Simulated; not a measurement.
**C$_{2}$H$_{12}$Si$_{3}$: geometry relaxation**

- system: C$_{2}$H$_{12}$Si$_{3}$, SMILES [SiH3]C[SiH2]C[SiH3]
- method: RKS PBE-D4/def2-SVP

The geometry comes from this level: GFN2-xTB. Figures and captions count atoms from 1; the log counts them from 0 in places.

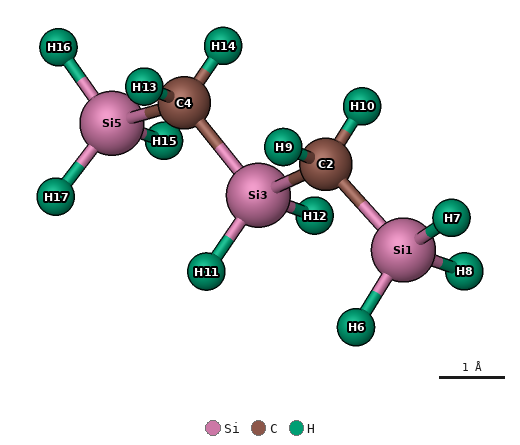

Fig. 1: The input geometry (ball-and-stick view, seen at a tilt; atoms are numbered from 1 in the order of the input).

### Input
```yaml
crystal:
  periodic: [false, false, false]
  atoms:
    - { symbol: Si, position_ang: [-3.15355, -0.35251, -0.45494] }
    - { symbol: C, position_ang: [-1.46911, -0.88765, 0.23023] }
    - { symbol: Si, position_ang: [-0.02343, 0.27626, -0.18058] }
    - { symbol: C, position_ang: [1.58088, -0.40001, 0.58313] }
    - { symbol: Si, position_ang: [3.12781, 0.64909, 0.26761] }
    - { symbol: H, position_ang: [-3.52369, 0.95437, 0.09081] }
    - { symbol: H, position_ang: [-4.17415, -1.33581, -0.07359] }
    - { symbol: H, position_ang: [-3.0967, -0.27595, -1.91567] }
    - { symbol: H, position_ang: [-1.54955, -0.9891, 1.31413] }
    - { symbol: H, position_ang: [-1.23891, -1.88421, -0.14566] }
    - { symbol: H, position_ang: [-0.3006, 1.61297, 0.37307] }
    - { symbol: H, position_ang: [0.12739, 0.3826, -1.63358] }
    - { symbol: H, position_ang: [1.44681, -0.51132, 1.65881] }
    - { symbol: H, position_ang: [1.75748, -1.40643, 0.19902] }
    - { symbol: H, position_ang: [3.37524, 0.75601, -1.17119] }
    - { symbol: H, position_ang: [4.28856, 0.01763, 0.90623] }
    - { symbol: H, position_ang: [2.94826, 1.98633, 0.8353] }
basis:
  gaussian: { orbitals: def2-SVP }
hamiltonian:
  xc: pbe
  dispersion: d4
relax:
  f_tol: 0.03
  max_steps: 200
```

Hardware: 4 threads of Arm Neoverse V1, 24 GiB of memory available, shared host.

Command:
```bash
dft run input.yaml --threads 4 --pin off --max-ram 10240MiB --backend cpu --events-out ev --progress --plain --runs-dir out
```

### What the program printed
```
The last accepted step is kept in [file] (removed where the run ends without a failure and the disk answers)
Engine: dft, aarch64-unknown-linux-gnu
Functional definition: PBE
  parameter kappa = 0.804
  parameter beta = 0.06672455060314922
  exchange = pbe_x(kappa = kappa, mu = beta*pi^2/3)
  correlation = pbe_c(beta = beta)
1600 factors; their error is unknown
mean field evaluation 1: about -25864.6958 eV, gradient 7.2e1 eV
mean field evaluation 2: about -25842.2401 eV, gradient 1.1e2 eV
mean field evaluation 4: about -25877.6718 eV, gradient 3.7e0 eV
mean field evaluation 8: about -25877.7234 eV, gradient 5.0e-2 eV
mean field evaluation 16: about -25877.6109 eV, gradient 6.9e-5 eV
mean field -25877.61088969 eV, -950.9846597214 hartree, gradient 6.9e-5 eV, S^2 0.000000; 0 other end points of the search recorded, 0 dependent functions left out
the calculation of the forces begins
reference -25877.61093883 eV, -950.9846615274 hartree; 33, 33 occupied and 109, 109 virtual orbitals, 1600 factors
relax step   1: F+E_penalty+E_count = -25878.01906967 eV  Δ(F+E_penalty+E_count) = +0.000e0 eV  max|allowed force component| = 8.539e-1 eV/Å  Δτ_max = 0.0000 Å  (26 SCF iters, accepted)
these checks for a lower state are left out or cut short: starts, cluster_reference, orbital_swaps, neighbouring_geometries, increment
1600 factors; their error is unknown
mean field -25877.75589680 eV, -950.9899886346 hartree, gradient 2.2e-5 eV, S^2 0.000000; 0 other end points of the search recorded, 0 dependent functions left out
the calculation of the forces begins
reference -25877.75594634 eV, -950.9899904551 hartree; 33, 33 occupied and 109, 109 virtual orbitals, 1600 factors
relax step   2: F+E_penalty+E_count = -25878.16150892 eV  Δ(F+E_penalty+E_count) = -1.424e-1 eV  max|allowed force component| = 2.399e-1 eV/Å  Δτ_max = 0.0573 Å  (28 SCF iters, accepted)
these checks for a lower state are left out or cut short: starts, cluster_reference, orbital_swaps, neighbouring_geometries, increment
1600 factors; their error is unknown
mean field -25877.76509452 eV, -950.9903266443 hartree, gradient 2.2e-5 eV, S^2 0.000000; 0 other end points of the search recorded, 0 dependent functions left out
the calculation of the forces begins
reference -25877.76514415 eV, -950.9903284685 hartree; 33, 33 occupied and 109, 109 virtual orbitals, 1600 factors
relax step   3: F+E_penalty+E_count = -25878.17074728 eV  Δ(F+E_penalty+E_count) = -9.238e-3 eV  max|allowed force component| = 1.811e-1 eV/Å  Δτ_max = 0.0237 Å  (29 SCF iters, accepted)
these checks for a lower state are left out or cut short: starts, cluster_reference, orbital_swaps, neighbouring_geometries, increment
1600 factors; their error is unknown
mean field evaluation 32: about -25877.8810 eV, gradient 7.4e-1 eV
mean field -25877.76915728 eV, -950.9904759482 hartree, gradient 2.2e-5 eV, S^2 0.000000; 0 other end points of the search recorded, 0 dependent functions left out
the calculation of the forces begins
reference -25877.76920694 eV, -950.9904777729 hartree; 33, 33 occupied and 109, 109 virtual orbitals, 1600 factors
relax step   4: F+E_penalty+E_count = -25878.17488970 eV  Δ(F+E_penalty+E_count) = -4.142e-3 eV  max|allowed force component| = 4.615e-2 eV/Å  Δτ_max = 0.0135 Å  (28 SCF iters, accepted)
these checks for a lower state are left out or cut short: starts, cluster_reference, orbital_swaps, neighbouring_geometries, increment
1600 factors; their error is unknown
mean field -25877.76899807 eV, -950.9904700973 hartree, gradient 2.2e-5 eV, S^2 0.000000; 0 other end points of the search recorded, 0 dependent functions left out
the calculation of the forces begins
reference -25877.76904775 eV, -950.9904719231 hartree; 33, 33 occupied and 109, 109 virtual orbitals, 1600 factors
relax step   5: F+E_penalty+E_count = -25878.17551343 eV  Δ(F+E_penalty+E_count) = -6.237e-4 eV  max|allowed force component| = 4.177e-3 eV/Å  Δτ_max = 0.0222 Å  (28 SCF iters, accepted)
1600 factors; their error is unknown
mean field evaluation 64: about -25877.7690 eV, gradient 5.4e-5 eV
```

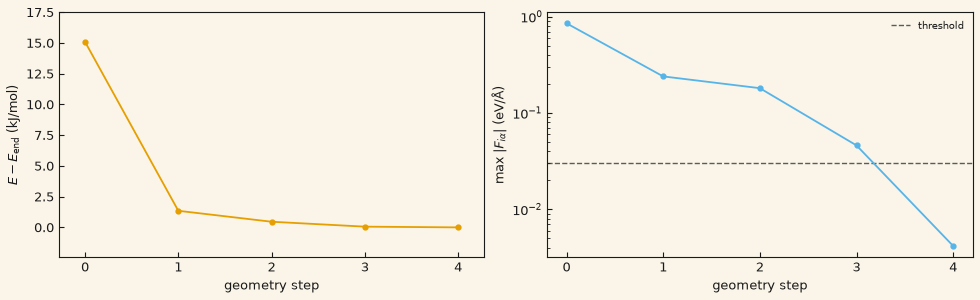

Fig. 2: Progress of the relaxation, step by step (the first geometry is step 0 here and step 1 in the log).

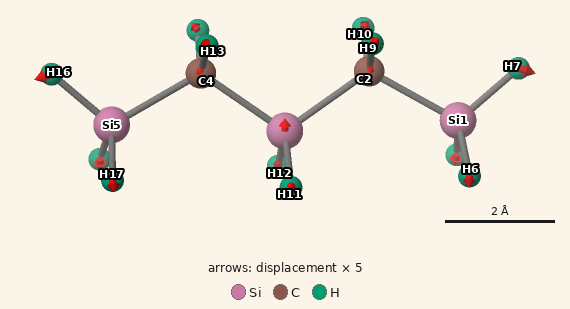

Fig. 3: The starting structure with the displacements as red arrows, magnified 5 times (ball-and-stick view, seen at a tilt). The two geometries are laid on each other by the best rigid fit. The energy falls by 15.1 kJ/mol in 4 geometry steps. Largest force component: 0.85 eV/Å at the start, 0.0042 eV/Å at the end. The largest moves after the best rigid fit, 0.067 Å, are those of H7 and H16. Largest moves by element: H 0.067 Å, Si 0.048 Å, C 0.023 Å. Among the contacts that change: Si1–H6 1.464 → 1.506 Å, Si1–H7 1.468 → 1.507 Å, C2–H10 1.090 → 1.112 Å, C2–Si3 1.901 → 1.895 Å. (Atoms are counted from 1 in the order of the input.)

```
mean field -25877.76899807 eV, -950.9904700973 hartree, gradient 2.2e-5 eV, S^2 0.000000; 1 other end points of the search recorded, 0 dependent functions left out
the calculation of the forces begins
reference -25877.76904775 eV, -950.9904719231 hartree; 33, 33 occupied and 109, 109 virtual orbitals, 1600 factors
Total energy: -25878.17556311 eV, -951.0054110870 hartree
Atom 0 at    -3.152080    -0.350598    -0.456904 Å, force    -0.004141    -0.000646    -0.000649 eV/Å
Atom 1 at    -1.480612    -0.905119     0.238728 Å, force     0.001155    -0.000226     0.000487 eV/Å
Atom 2 at    -0.020562     0.238169    -0.151514 Å, force     0.000328    -0.003768     0.002265 eV/Å
Atom 3 at     1.595129    -0.413797     0.593885 Å, force    -0.001178    -0.000657     0.000203 eV/Å
Atom 4 at     3.126009     0.651336     0.266638 Å, force     0.004177     0.000674     0.000273 eV/Å
Atom 5 at    -3.526883     1.000533     0.091356 Å, force     0.000758     0.000930    -0.000436 eV/Å
Atom 6 at    -4.238686    -1.328227    -0.090748 Å, force     0.000838     0.003104    -0.001512 eV/Å
Atom 7 at    -3.089814    -0.253017    -1.957986 Å, force     0.000703     0.000958    -0.000396 eV/Å
Atom 8 at    -1.572058    -1.001684     1.342768 Å, force     0.000523    -0.001221     0.001217 eV/Å
Atom 9 at    -1.253571    -1.920060    -0.154887 Å, force     0.001443    -0.001276     0.000646 eV/Å
Atom 10 at    -0.303586     1.613719     0.396537 Å, force     0.000015     0.000577    -0.000485 eV/Å
Atom 11 at     0.132630     0.359643    -1.646300 Å, force    -0.000105     0.000508    -0.000062 eV/Å
Atom 12 at     1.464352    -0.515840     1.693465 Å, force    -0.000545    -0.001335     0.001026 eV/Å
Atom 13 at     1.784124    -1.435097     0.196632 Å, force    -0.000822    -0.001750     0.000377 eV/Å
Atom 14 at     3.372063     0.776368    -1.213384 Å, force    -0.000872     0.000731    -0.000570 eV/Å
Atom 15 at     4.350424     0.043285     0.900375 Å, force    -0.001380     0.002740    -0.001775 eV/Å
Atom 16 at     2.935861     2.032654     0.834468 Å, force    -0.000896     0.000657    -0.000608 eV/Å
Dipole moment:     0.023730    -0.273531     0.172888 e Å
```

### Trajectory as extended XYZ (Å, eV, eV/Å), 5 frames, from step=1 to step=5
```
17
Properties=species:S:1:pos:R:3:forces:R:3 step=1 energy=-25878.01907
Si   -3.1536   -0.3525   -0.4549    0.7320  -0.3647   0.3661
C    -1.4691   -0.8877    0.2302   -0.0907   0.7520  -0.4324
Si   -0.0234    0.2763   -0.1806    0.0539  -0.8539   0.7490
C     1.5809   -0.4000    0.5831   -0.0326   0.6967  -0.5302
Si    3.1278    0.6491    0.2676   -0.6515  -0.5728   0.2275
H    -3.5237    0.9544    0.0908   -0.2207   0.6996   0.2514
H    -4.1742   -1.3358   -0.0736   -0.5579  -0.4456   0.1611
H    -3.0967   -0.2759   -1.9157   -0.0007   0.0790  -0.7750
H    -1.5495   -0.9891    1.3141   -0.0421   0.0282   0.6811
H    -1.2389   -1.8842   -0.1457    0.1689  -0.6518  -0.3358
H    -0.3006    1.6130    0.3731   -0.1158   0.5771   0.1895
H     0.1274    0.3826   -1.6336    0.0764   0.0836  -0.7673
H     1.4468   -0.5113    1.6588   -0.1277   0.0117   0.7361
H     1.7575   -1.4064    0.1990    0.1064  -0.6010  -0.3167
H     3.3752    0.7560   -1.1712    0.1519   0.0966  -0.7551
H     4.2886    0.0176    0.9062    0.6196  -0.2641   0.2868
H     2.9483    1.9863    0.8353   -0.0695   0.7294   0.2640
17
Properties=species:S:1:pos:R:3:forces:R:3 step=2 energy=-25878.16151
Si   -3.1686   -0.3625   -0.4538    0.2399  -0.0660   0.0912
C    -1.4819   -0.8933    0.2308   -0.0040   0.2082  -0.1084
Si   -0.0222    0.2552   -0.1614    0.0131  -0.1912   0.1638
C     1.5945   -0.4020    0.5860   -0.0326   0.1882  -0.1379
Si    3.1442    0.6452    0.2741   -0.2218  -0.1398   0.0382
H    -3.5522    0.9743    0.0888   -0.0591   0.1991   0.0829
H    -4.2303   -1.3463   -0.0777   -0.1339  -0.1282   0.0494
H    -3.1195   -0.2689   -1.9430    0.0066   0.0108  -0.2205
H    -1.5641   -0.9879    1.3299   -0.0231  -0.0181   0.1908
H    -1.2477   -1.9014   -0.1582    0.0406  -0.1891  -0.0755
H    -0.3036    1.6211    0.3835   -0.0329   0.1597   0.0674
H     0.1301    0.3751   -1.6426    0.0237   0.0193  -0.2345
H     1.4561   -0.5062    1.6779   -0.0190  -0.0185   0.2103
H     1.7738   -1.4191    0.1898    0.0354  -0.1717  -0.0685
H     3.4010    0.7693   -1.1912    0.0401   0.0168  -0.2188
H     4.3453    0.0233    0.9122    0.1521  -0.0819   0.0834
H     2.9679    2.0162    0.8382   -0.0251   0.2024   0.0865
17
Properties=species:S:1:pos:R:3:forces:R:3 step=3 energy=-25878.17075
Si   -3.1633   -0.3537   -0.4560    0.1092  -0.0773   0.0630
C    -1.4773   -0.8963    0.2352   -0.0616   0.0142  -0.0431
Si   -0.0216    0.2570   -0.1690    0.0019  -0.1469   0.1811
C     1.5898   -0.4054    0.5906    0.0642   0.0329  -0.0288
Si    3.1374    0.6511    0.2691   -0.0957  -0.0979   0.0571
H    -3.5488    0.9938    0.0972    0.0053  -0.0171  -0.0229
H    -4.2295   -1.3491   -0.0756   -0.0118   0.0249  -0.0157
H    -3.1092   -0.2648   -1.9591   -0.0069   0.0151   0.0232
H    -1.5672   -1.0003    1.3409    0.0230   0.0595  -0.0602
H    -1.2467   -1.9142   -0.1537   -0.0101   0.0583  -0.0197
H    -0.3055    1.6278    0.3937    0.0048  -0.0048  -0.0516
H     0.1333    0.3701   -1.6656   -0.0054   0.0163   0.0362
H     1.4590   -0.5175    1.6919   -0.0201   0.0590  -0.0814
H     1.7762   -1.4294    0.1953   -0.0063   0.0397  -0.0211
H     3.3949    0.7714   -1.2106   -0.0070   0.0112   0.0251
H     4.3450    0.0202    0.9141    0.0071   0.0260  -0.0163
H     2.9562    2.0317    0.8448    0.0096  -0.0130  -0.0249
17
Properties=species:S:1:pos:R:3:forces:R:3 step=4 energy=-25878.17489
Si   -3.1624   -0.3577   -0.4548    0.0462  -0.0059   0.0130
C    -1.4807   -0.8980    0.2344   -0.0063   0.0163  -0.0100
Si   -0.0216    0.2492   -0.1581    0.0025  -0.0315   0.0202
C     1.5939   -0.4067    0.5896    0.0033   0.0173  -0.0095
Si    3.1373    0.6477    0.2713   -0.0438  -0.0203   0.0024
H    -3.5468    0.9907    0.0932    0.0014   0.0026   0.0003
H    -4.2369   -1.3449   -0.0802   -0.0027   0.0003  -0.0011
H    -3.1093   -0.2626   -1.9563    0.0011   0.0010  -0.0020
H    -1.5680   -0.9953    1.3389   -0.0006   0.0035  -0.0010
H    -1.2489   -1.9126   -0.1578   -0.0012   0.0020  -0.0031
H    -0.3047    1.6244    0.3901   -0.0006   0.0034   0.0000
H     0.1320    0.3693   -1.6527    0.0000   0.0020  -0.0030
H     1.4595   -0.5111    1.6887   -0.0005   0.0039  -0.0015
H     1.7781   -1.4290    0.1922    0.0016   0.0016  -0.0024
H     3.3927    0.7728   -1.2070   -0.0010   0.0008  -0.0022
H     4.3516    0.0265    0.9110    0.0026   0.0012  -0.0003
H     2.9570    2.0295    0.8407   -0.0021   0.0020   0.0001
17
Properties=species:S:1:pos:R:3:forces:R:3 step=5 energy=-25878.17551
Si   -3.1521   -0.3506   -0.4569   -0.0041  -0.0006  -0.0006
C    -1.4806   -0.9051    0.2387    0.0012  -0.0002   0.0005
Si   -0.0206    0.2382   -0.1515    0.0003  -0.0038   0.0023
C     1.5951   -0.4138    0.5939   -0.0012  -0.0007   0.0002
Si    3.1260    0.6513    0.2666    0.0042   0.0007   0.0003
H    -3.5269    1.0005    0.0914    0.0008   0.0009  -0.0004
H    -4.2387   -1.3282   -0.0907    0.0008   0.0031  -0.0015
H    -3.0898   -0.2530   -1.9580    0.0007   0.0010  -0.0004
H    -1.5721   -1.0017    1.3428    0.0005  -0.0012   0.0012
H    -1.2536   -1.9201   -0.1549    0.0014  -0.0013   0.0006
H    -0.3036    1.6137    0.3965    0.0000   0.0006  -0.0005
H     0.1326    0.3596   -1.6463   -0.0001   0.0005  -0.0001
H     1.4644   -0.5158    1.6935   -0.0005  -0.0013   0.0010
H     1.7841   -1.4351    0.1966   -0.0008  -0.0018   0.0004
H     3.3721    0.7764   -1.2134   -0.0009   0.0007  -0.0006
H     4.3504    0.0433    0.9004   -0.0014   0.0027  -0.0018
H     2.9359    2.0327    0.8345   -0.0009   0.0007  -0.0006
```

### Summary

```json
{"quantity": "outcome", "value": "converged"}
{"quantity": "total energy", "value": "−25878.1756 eV"}
{"quantity": "mean-field energy", "value": "−25877.7690 eV"}
{"quantity": "SCF solution under orbital rotations", "value": "stable"}
{"quantity": "largest force (length of the vector) at the end", "value": "0.004 eV/Å"}
{"quantity": "wall time", "value": "12 s (CPU time 43 s)"}
{"quantity": "peak memory", "value": "0.2 GiB"}
```
